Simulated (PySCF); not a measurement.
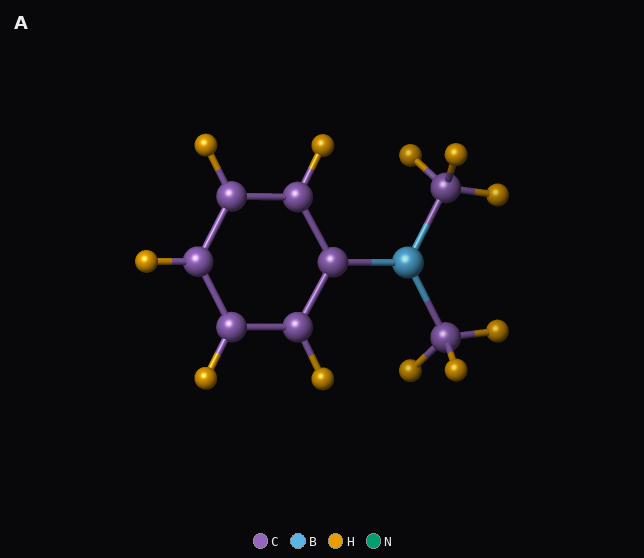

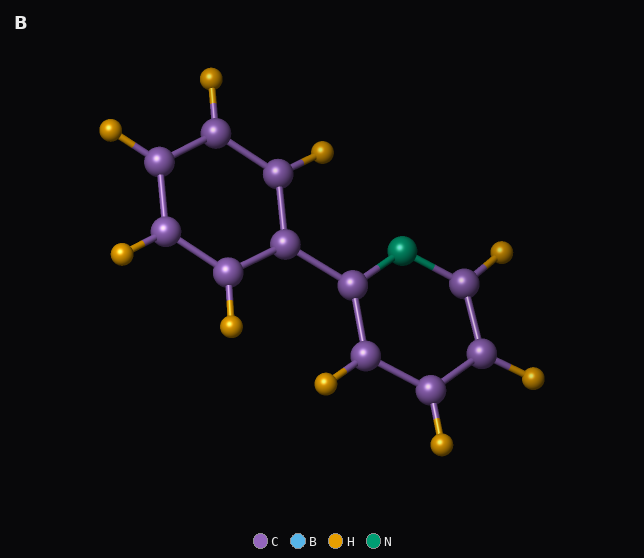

Two related species, optimised with GFN2-xTB; properties computed with PySCF 2.14.0. Both: charge 0, singlet.

Question. What are A and B?

Answer. A is C8H11B (CB(C)c1ccccc1), B is C11H9N (c1ccc(-c2ccccn2)cc1).

Compare them. With PBE0/pcSseg-1: dipole moment (D), HOMO–LUMO gap (eV), HOMO energy (Kohn–Sham orbital) (eV).

```tsv
quantity	A	B
dipole moment (D)	0.64	1.77
HOMO–LUMO gap (eV)	5.92	5.33
HOMO energy (Kohn–Sham orbital) (eV)	−7.38	−6.69
```

Each is one conformer, and no frequency run is at hand to confirm it as a minimum.

The geometry is semi-empirical. Around B such bond lengths and angles can be off by a tenth of an ångström or more and by several degrees, and values that hang on the shape move with them.

Of two timed runs behind this (PBE0/pcSseg-1 NMR shielding; inputs of 20 to 21 atoms), the shorter took 34 s of wall time and the longer 42 s, on one thread (processor not recorded).
